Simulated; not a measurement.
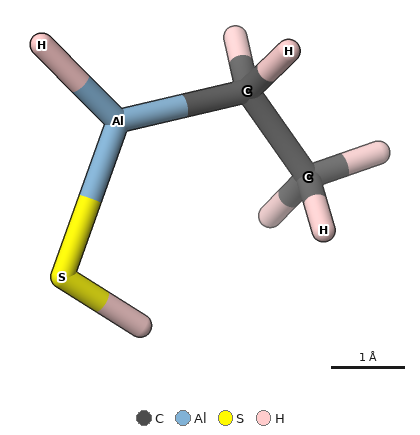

*The input geometry (stick view, seen at a tilt). Sticks mark near contacts.*

## C₂H₇AlS: molecular dynamics (part 1 of 4)

The run: molecular dynamics of C₂H₇AlS. Method and program: RKS B3LYP/6-31G.

It belongs to a series of runs on one base structure; here: dynamics from the start.

What the program printed
```
Engine: dft, x86_64-unknown-linux-gnu
Functional definition: B3LYP
  parameter a0 = 0.2
  parameter ax = 0.72
  parameter ac = 0.81
  exchange = (1 - a0 - ax)*slater_x + ax*b88_x + a0*exact_x
  correlation = (1 - ac)*vwn_rpa_c + ac*lyp_c
809 factors; integrals over basis functions are off by at most 1.6e-4 eV
mean field evaluation 1: about -19613.5670 eV, gradient 5.0e1 eV
mean field evaluation 2: about -19608.8107 eV, gradient 6.3e1 eV
mean field evaluation 4: about -19620.2445 eV, gradient 2.2e0 eV
mean field evaluation 8: about -19620.2504 eV, gradient 2.8e-2 eV
mean field -19620.25038504 eV, -721.0309025670 hartree, gradient 3.9e-5 eV, S^2 0.000000; 0 other end points of the search recorded, 0 dependent functions left out
the calculation of the forces begins
reference -19620.25064479 eV, -721.0309121126 hartree; 24, 24 occupied and 34, 34 virtual orbitals, 809 factors
md step     0: t =     0.00 fs  T =   200.0 K  F+E_penalty+E_count = -19620.25038504 eV  E_kin = 0.232668 eV  conserved = -19620.01771705 eV  (22 SCF iters)
these checks for a lower state are left out or cut short: starts, cluster_reference, orbital_swaps, neighbouring_geometries, increment
809 factors; integrals over basis functions are off by at most 1.6e-4 eV
mean field evaluation 16: about -19620.2532 eV, gradient 1.3e-3 eV
mean field -19620.24400953 eV, -721.0306682712 hartree, gradient 8.9e-5 eV, S^2 0.000000; 0 other end points of the search recorded, 0 dependent functions left out
the calculation of the forces begins
reference -19620.24426971 eV, -721.0306778326 hartree; 24, 24 occupied and 34, 34 virtual orbitals, 809 factors
md step     1: t =     0.50 fs  T =   194.6 K  F+E_penalty+E_count = -19620.24400953 eV  E_kin = 0.226411 eV  conserved = -19620.01759851 eV  (24 SCF iters)
[... from here on the SCF iterations and repeated set-up lines of each step are left out, up to the last step ...]
md step     2: t =     1.00 fs  T =   180.0 K  F+E_penalty+E_count = -19620.22671516 eV  E_kin = 0.209369 eV  conserved = -19620.01734618 eV  (24 SCF iters)
md step     3: t =     1.50 fs  T =   159.3 K  F+E_penalty+E_count = -19620.20238240 eV  E_kin = 0.185352 eV  conserved = -19620.01703177 eV  (24 SCF iters)
md step     4: t =     2.00 fs  T =   136.8 K  F+E_penalty+E_count = -19620.17591656 eV  E_kin = 0.159192 eV  conserved = -19620.01672912 eV  (24 SCF iters)
md step     5: t =     2.50 fs  T =   116.6 K  F+E_penalty+E_count = -19620.15208405 eV  E_kin = 0.135596 eV  conserved = -19620.01649719 eV  (27 SCF iters)
md step     6: t =     3.00 fs  T =   101.6 K  F+E_penalty+E_count = -19620.13455459 eV  E_kin = 0.118196 eV  conserved = -19620.01637495 eV  (21 SCF iters)
md step     7: t =     3.50 fs  T =    93.6 K  F+E_penalty+E_count = -19620.12526667 eV  E_kin = 0.108914 eV  conserved = -19620.01637812 eV  (21 SCF iters)
md step     8: t =     4.00 fs  T =    92.6 K  F+E_penalty+E_count = -19620.12416972 eV  E_kin = 0.107707 eV  conserved = -19620.01649906 eV  (21 SCF iters)
md step     9: t =     4.50 fs  T =    96.9 K  F+E_penalty+E_count = -19620.12935260 eV  E_kin = 0.112696 eV  conserved = -19620.01670722 eV  (24 SCF iters)
md step    10: t =     5.00 fs  T =   103.7 K  F+E_penalty+E_count = -19620.13754737 eV  E_kin = 0.120665 eV  conserved = -19620.01695150 eV  (24 SCF iters)
md step    11: t =     5.50 fs  T =   109.9 K  F+E_penalty+E_count = -19620.14495881 eV  E_kin = 0.127884 eV  conserved = -19620.01716681 eV  (24 SCF iters)
md step    12: t =     6.00 fs  T =   112.7 K  F+E_penalty+E_count = -19620.14829836 eV  E_kin = 0.131128 eV  conserved = -19620.01728871 eV  (24 SCF iters)
md step    13: t =     6.50 fs  T =   110.6 K  F+E_penalty+E_count = -19620.14578899 eV  E_kin = 0.128663 eV  conserved = -19620.01727325 eV  (24 SCF iters)
md step    14: t =     7.00 fs  T =   103.9 K  F+E_penalty+E_count = -19620.13781604 eV  E_kin = 0.120874 eV  conserved = -19620.01712075 eV  (25 SCF iters)
md step    15: t =     7.50 fs  T =    94.7 K  F+E_penalty+E_count = -19620.12689063 eV  E_kin = 0.110217 eV  conserved = -19620.01688393 eV  (25 SCF iters)
md step    16: t =     8.00 fs  T =    86.3 K  F+E_penalty+E_count = -19620.11680107 eV  E_kin = 0.100388 eV  conserved = -19620.01665431 eV  (26 SCF iters)
md step    17: t =     8.50 fs  T =    81.6 K  F+E_penalty+E_count = -19620.11118880 eV  E_kin = 0.094938 eV  conserved = -19620.01652392 eV  (25 SCF iters)
md step    18: t =     9.00 fs  T =    82.4 K  F+E_penalty+E_count = -19620.11213634 eV  E_kin = 0.095903 eV  conserved = -19620.01654098 eV  (24 SCF iters)
md step    19: t =     9.50 fs  T =    88.6 K  F+E_penalty+E_count = -19620.11941357 eV  E_kin = 0.103067 eV  conserved = -19620.01669197 eV  (26 SCF iters)
md step    20: t =    10.00 fs  T =    98.1 K  F+E_penalty+E_count = -19620.13067767 eV  E_kin = 0.114155 eV  conserved = -19620.01691371 eV  (26 SCF iters)
md step    21: t =    10.50 fs  T =   108.1 K  F+E_penalty+E_count = -19620.14243702 eV  E_kin = 0.125753 eV  conserved = -19620.01712749 eV  (25 SCF iters)
md step    22: t =    11.00 fs  T =   115.6 K  F+E_penalty+E_count = -19620.15127353 eV  E_kin = 0.134507 eV  conserved = -19620.01727043 eV  (25 SCF iters)
md step    23: t =    11.50 fs  T =   118.7 K  F+E_penalty+E_count = -19620.15484284 eV  E_kin = 0.138102 eV  conserved = -19620.01731105 eV  (24 SCF iters)
md step    24: t =    12.00 fs  T =   116.7 K  F+E_penalty+E_count = -19620.15239564 eV  E_kin = 0.135785 eV  conserved = -19620.01724976 eV  (25 SCF iters)
md step    25: t =    12.50 fs  T =   110.4 K  F+E_penalty+E_count = -19620.14478955 eV  E_kin = 0.128386 eV  conserved = -19620.01711219 eV  (24 SCF iters)
md step    26: t =    13.00 fs  T =   101.4 K  F+E_penalty+E_count = -19620.13409309 eV  E_kin = 0.117929 eV  conserved = -19620.01694006 eV  (25 SCF iters)
md step    27: t =    13.50 fs  T =    92.0 K  F+E_penalty+E_count = -19620.12293720 eV  E_kin = 0.107000 eV  conserved = -19620.01677849 eV  (25 SCF iters)
md step    28: t =    14.00 fs  T =    84.3 K  F+E_penalty+E_count = -19620.11379642 eV  E_kin = 0.098032 eV  conserved = -19620.01666745 eV  (25 SCF iters)
md step    29: t =    14.50 fs  T =    79.7 K  F+E_penalty+E_count = -19620.10835941 eV  E_kin = 0.092690 eV  conserved = -19620.01663253 eV  (25 SCF iters)
md step    30: t =    15.00 fs  T =    78.6 K  F+E_penalty+E_count = -19620.10712844 eV  E_kin = 0.091473 eV  conserved = -19620.01667943 eV  (25 SCF iters)
md step    31: t =    15.50 fs  T =    80.5 K  F+E_penalty+E_count = -19620.10933867 eV  E_kin = 0.093635 eV  conserved = -19620.01679100 eV  (25 SCF iters)
md step    32: t =    16.00 fs  T =    83.8 K  F+E_penalty+E_count = -19620.11323676 eV  E_kin = 0.097464 eV  conserved = -19620.01692977 eV  (25 SCF iters)
md step    33: t =    16.50 fs  T =    86.7 K  F+E_penalty+E_count = -19620.11668342 eV  E_kin = 0.100871 eV  conserved = -19620.01704430 eV  (25 SCF iters)
md step    34: t =    17.00 fs  T =    87.8 K  F+E_penalty+E_count = -19620.11795809 eV  E_kin = 0.102184 eV  conserved = -19620.01708436 eV  (25 SCF iters)
md step    35: t =    17.50 fs  T =    86.7 K  F+E_penalty+E_count = -19620.11652733 eV  E_kin = 0.100899 eV  conserved = -19620.01702152 eV  (25 SCF iters)
md step    36: t =    18.00 fs  T =    84.3 K  F+E_penalty+E_count = -19620.11345628 eV  E_kin = 0.098064 eV  conserved = -19620.01686907 eV  (25 SCF iters)
md step    37: t =    18.50 fs  T =    82.6 K  F+E_penalty+E_count = -19620.11116852 eV  E_kin = 0.096041 eV  conserved = -19620.01668864 eV  (25 SCF iters)
md step    38: t =    19.00 fs  T =    83.9 K  F+E_penalty+E_count = -19620.11247815 eV  E_kin = 0.097555 eV  conserved = -19620.01657058 eV  (23 SCF iters)
md step    39: t =    19.50 fs  T =    89.7 K  F+E_penalty+E_count = -19620.11920630 eV  E_kin = 0.104357 eV  conserved = -19620.01659122 eV  (25 SCF iters)
md step    40: t =    20.00 fs  T =    99.8 K  F+E_penalty+E_count = -19620.13103483 eV  E_kin = 0.116114 eV  conserved = -19620.01676761 eV  (24 SCF iters)
md step    41: t =    20.50 fs  T =   111.9 K  F+E_penalty+E_count = -19620.14526105 eV  E_kin = 0.130188 eV  conserved = -19620.01704153 eV  (24 SCF iters)
md step    42: t =    21.00 fs  T =   122.5 K  F+E_penalty+E_count = -19620.15768573 eV  E_kin = 0.142486 eV  conserved = -19620.01730506 eV  (24 SCF iters)
md step    43: t =    21.50 fs  T =   128.1 K  F+E_penalty+E_count = -19620.16424817 eV  E_kin = 0.149050 eV  conserved = -19620.01745326 eV  (24 SCF iters)
md step    44: t =    22.00 fs  T =   126.9 K  F+E_penalty+E_count = -19620.16262979 eV  E_kin = 0.147608 eV  conserved = -19620.01743178 eV  (24 SCF iters)
md step    45: t =    22.50 fs  T =   119.0 K  F+E_penalty+E_count = -19620.15311215 eV  E_kin = 0.138421 eV  conserved = -19620.01725305 eV  (23 SCF iters)
md step    46: t =    23.00 fs  T =   106.7 K  F+E_penalty+E_count = -19620.13840460 eV  E_kin = 0.124124 eV  conserved = -19620.01698532 eV  (23 SCF iters)
md step    47: t =    23.50 fs  T =    93.5 K  F+E_penalty+E_count = -19620.12262124 eV  E_kin = 0.108737 eV  conserved = -19620.01671882 eV  (25 SCF iters)
md step    48: t =    24.00 fs  T =    82.8 K  F+E_penalty+E_count = -19620.10990201 eV  E_kin = 0.096323 eV  conserved = -19620.01652967 eV  (22 SCF iters)
md step    49: t =    24.50 fs  T =    77.2 K  F+E_penalty+E_count = -19620.10321223 eV  E_kin = 0.089812 eV  conserved = -19620.01646004 eV  (21 SCF iters)
md step    50: t =    25.00 fs  T =    77.6 K  F+E_penalty+E_count = -19620.10365985 eV  E_kin = 0.090315 eV  conserved = -19620.01651315 eV  (21 SCF iters)
md step    51: t =    25.50 fs  T =    83.4 K  F+E_penalty+E_count = -19620.11041091 eV  E_kin = 0.097031 eV  conserved = -19620.01666339 eV  (22 SCF iters)
md step    52: t =    26.00 fs  T =    92.5 K  F+E_penalty+E_count = -19620.12106792 eV  E_kin = 0.107611 eV  conserved = -19620.01686979 eV  (24 SCF iters)
md step    53: t =    26.50 fs  T =   102.1 K  F+E_penalty+E_count = -19620.13231243 eV  E_kin = 0.118784 eV  conserved = -19620.01708696 eV  (24 SCF iters)
md step    54: t =    27.00 fs  T =   109.3 K  F+E_penalty+E_count = -19620.14065747 eV  E_kin = 0.127112 eV  conserved = -19620.01726623 eV  (23 SCF iters)
md step    55: t =    27.50 fs  T =   111.6 K  F+E_penalty+E_count = -19620.14324481 eV  E_kin = 0.129778 eV  conserved = -19620.01735962 eV  (23 SCF iters)
md step    56: t =    28.00 fs  T =   107.8 K  F+E_penalty+E_count = -19620.13861920 eV  E_kin = 0.125359 eV  conserved = -19620.01732787 eV  (24 SCF iters)
md step    57: t =    28.50 fs  T =    98.4 K  F+E_penalty+E_count = -19620.12734108 eV  E_kin = 0.114420 eV  conserved = -19620.01715553 eV  (24 SCF iters)
md step    58: t =    29.00 fs  T =    85.7 K  F+E_penalty+E_count = -19620.11219155 eV  E_kin = 0.099707 eV  conserved = -19620.01687013 eV  (24 SCF iters)
md step    59: t =    29.50 fs  T =    73.6 K  F+E_penalty+E_count = -19620.09769541 eV  E_kin = 0.085666 eV  conserved = -19620.01655012 eV  (25 SCF iters)
md step    60: t =    30.00 fs  T =    66.4 K  F+E_penalty+E_count = -19620.08887037 eV  E_kin = 0.077204 eV  conserved = -19620.01630709 eV  (22 SCF iters)
md step    61: t =    30.50 fs  T =    67.1 K  F+E_penalty+E_count = -19620.08949657 eV  E_kin = 0.078014 eV  conserved = -19620.01624134 eV  (21 SCF iters)
md step    62: t =    31.00 fs  T =    76.6 K  F+E_penalty+E_count = -19620.10058597 eV  E_kin = 0.089083 eV  conserved = -19620.01639098 eV  (21 SCF iters)
md step    63: t =    31.50 fs  T =    93.0 K  F+E_penalty+E_count = -19620.11979967 eV  E_kin = 0.108134 eV  conserved = -19620.01671038 eV  (25 SCF iters)
md step    64: t =    32.00 fs  T =   112.0 K  F+E_penalty+E_count = -19620.14214348 eV  E_kin = 0.130289 eV  conserved = -19620.01709168 eV  (24 SCF iters)
md step    65: t =    32.50 fs  T =   128.7 K  F+E_penalty+E_count = -19620.16162423 eV  E_kin = 0.149676 eV  conserved = -19620.01741416 eV  (23 SCF iters)
md step    66: t =    33.00 fs  T =   138.6 K  F+E_penalty+E_count = -19620.17311801 eV  E_kin = 0.161250 eV  conserved = -19620.01759235 eV  (24 SCF iters)
md step    67: t =    33.50 fs  T =   139.4 K  F+E_penalty+E_count = -19620.17373328 eV  E_kin = 0.162133 eV  conserved = -19620.01759538 eV  (24 SCF iters)
md step    68: t =    34.00 fs  T =   130.8 K  F+E_penalty+E_count = -19620.16333962 eV  E_kin = 0.152159 eV  conserved = -19620.01744097 eV  (23 SCF iters)
md step    69: t =    34.50 fs  T =   114.9 K  F+E_penalty+E_count = -19620.14432596 eV  E_kin = 0.133654 eV  conserved = -19620.01717786 eV  (24 SCF iters)
md step    70: t =    35.00 fs  T =    95.2 K  F+E_penalty+E_count = -19620.12084681 eV  E_kin = 0.110696 eV  conserved = -19620.01686878 eV  (23 SCF iters)
md step    71: t =    35.50 fs  T =    75.8 K  F+E_penalty+E_count = -19620.09781351 eV  E_kin = 0.088126 eV  conserved = -19620.01658030 eV  (24 SCF iters)
md step    72: t =    36.00 fs  T =    60.6 K  F+E_penalty+E_count = -19620.07980796 eV  E_kin = 0.070467 eV  conserved = -19620.01637677 eV  (21 SCF iters)
md step    73: t =    36.50 fs  T =    52.4 K  F+E_penalty+E_count = -19620.07005453 eV  E_kin = 0.060902 eV  conserved = -19620.01630831 eV  (21 SCF iters)
md step    74: t =    37.00 fs  T =    52.0 K  F+E_penalty+E_count = -19620.06963395 eV  E_kin = 0.060508 eV  conserved = -19620.01639640 eV  (21 SCF iters)
md step    75: t =    37.50 fs  T =    58.4 K  F+E_penalty+E_count = -19620.07716398 eV  E_kin = 0.067936 eV  conserved = -19620.01662102 eV  (22 SCF iters)
md step    76: t =    38.00 fs  T =    68.6 K  F+E_penalty+E_count = -19620.08913397 eV  E_kin = 0.079753 eV  conserved = -19620.01691854 eV  (25 SCF iters)
md step    77: t =    38.50 fs  T =    78.6 K  F+E_penalty+E_count = -19620.10091193 eV  E_kin = 0.091423 eV  conserved = -19620.01719640 eV  (25 SCF iters)
md step    78: t =    39.00 fs  T =    84.9 K  F+E_penalty+E_count = -19620.10819425 eV  E_kin = 0.098733 eV  conserved = -19620.01736062 eV  (24 SCF iters)
md step    79: t =    39.50 fs  T =    85.3 K  F+E_penalty+E_count = -19620.10846129 eV  E_kin = 0.099215 eV  conserved = -19620.01734856 eV  (24 SCF iters)
md step    80: t =    40.00 fs  T =    80.0 K  F+E_penalty+E_count = -19620.10192324 eV  E_kin = 0.093067 eV  conserved = -19620.01715897 eV  (24 SCF iters)
md step    81: t =    40.50 fs  T =    71.5 K  F+E_penalty+E_count = -19620.09152692 eV  E_kin = 0.083157 eV  conserved = -19620.01685909 eV  (25 SCF iters)
md step    82: t =    41.00 fs  T =    63.6 K  F+E_penalty+E_count = -19620.08190011 eV  E_kin = 0.073992 eV  conserved = -19620.01656634 eV  (25 SCF iters)
md step    83: t =    41.50 fs  T =    60.1 K  F+E_penalty+E_count = -19620.07754125 eV  E_kin = 0.069957 eV  conserved = -19620.01640045 eV  (21 SCF iters)
md step    84: t =    42.00 fs  T =    63.2 K  F+E_penalty+E_count = -19620.08099087 eV  E_kin = 0.073541 eV  conserved = -19620.01642638 eV  (21 SCF iters)
md step    85: t =    42.50 fs  T =    72.5 K  F+E_penalty+E_count = -19620.09183522 eV  E_kin = 0.084367 eV  conserved = -19620.01662302 eV  (21 SCF iters)
md step    86: t =    43.00 fs  T =    85.5 K  F+E_penalty+E_count = -19620.10701200 eV  E_kin = 0.099480 eV  conserved = -19620.01689794 eV  (25 SCF iters)
md step    87: t =    43.50 fs  T =    98.6 K  F+E_penalty+E_count = -19620.12220200 eV  E_kin = 0.114679 eV  conserved = -19620.01713841 eV  (25 SCF iters)
md step    88: t =    44.00 fs  T =   108.5 K  F+E_penalty+E_count = -19620.13355369 eV  E_kin = 0.126189 eV  conserved = -19620.01726434 eV  (25 SCF iters)
md step    89: t =    44.50 fs  T =   113.4 K  F+E_penalty+E_count = -19620.13894639 eV  E_kin = 0.131901 eV  conserved = -19620.01725339 eV  (25 SCF iters)
md step    90: t =    45.00 fs  T =   113.3 K  F+E_penalty+E_count = -19620.13838568 eV  E_kin = 0.131777 eV  conserved = -19620.01713480 eV  (25 SCF iters)
md step    91: t =    45.50 fs  T =   109.6 K  F+E_penalty+E_count = -19620.13359784 eV  E_kin = 0.127474 eV  conserved = -19620.01696498 eV  (25 SCF iters)
md step    92: t =    46.00 fs  T =   104.5 K  F+E_penalty+E_count = -19620.12717740 eV  E_kin = 0.121523 eV  conserved = -19620.01680241 eV  (25 SCF iters)
md step    93: t =    46.50 fs  T =   100.1 K  F+E_penalty+E_count = -19620.12167823 eV  E_kin = 0.116433 eV  conserved = -19620.01668950 eV  (24 SCF iters)
md step    94: t =    47.00 fs  T =    98.0 K  F+E_penalty+E_count = -19620.11892942 eV  E_kin = 0.114017 eV  conserved = -19620.01664579 eV  (24 SCF iters)
md step    95: t =    47.50 fs  T =    98.9 K  F+E_penalty+E_count = -19620.11969818 eV  E_kin = 0.115054 eV  conserved = -19620.01666952 eV  (24 SCF iters)
md step    96: t =    48.00 fs  T =   102.5 K  F+E_penalty+E_count = -19620.12369218 eV  E_kin = 0.119275 eV  conserved = -19620.01674379 eV  (23 SCF iters)
md step    97: t =    48.50 fs  T =   108.0 K  F+E_penalty+E_count = -19620.12981024 eV  E_kin = 0.125611 eV  conserved = -19620.01684411 eV  (23 SCF iters)
md step    98: t =    49.00 fs  T =   113.9 K  F+E_penalty+E_count = -19620.13652217 eV  E_kin = 0.132561 eV  conserved = -19620.01694534 eV  (23 SCF iters)
md step    99: t =    49.50 fs  T =   119.1 K  F+E_penalty+E_count = -19620.14227835 eV  E_kin = 0.138598 eV  conserved = -19620.01702411 eV  (23 SCF iters)
md step   100: t =    50.00 fs  T =   122.6 K  F+E_penalty+E_count = -19620.14590545 eV  E_kin = 0.142569 eV  conserved = -19620.01705689 eV  (23 SCF iters)
md step   101: t =    50.50 fs  T =   123.8 K  F+E_penalty+E_count = -19620.14698328 eV  E_kin = 0.144066 eV  conserved = -19620.01702371 eV  (23 SCF iters)
md step   102: t =    51.00 fs  T =   123.5 K  F+E_penalty+E_count = -19620.14613927 eV  E_kin = 0.143717 eV  conserved = -19620.01692010 eV  (23 SCF iters)
```

Cost: the B3LYP/6-31G dynamics run behind this (11 atoms in its input) took 9.7 min of wall time on one thread of Intel Xeon Platinum 8375C (Ice Lake), with a peak memory of 0.15 GiB. Launch command: `dft run input.yaml --threads 1 --pin off --max-ram 2048MiB --backend cpu --events-out ev --progress --plain --runs-dir out`. The host was shared, so the time is rough. The program was a development build.
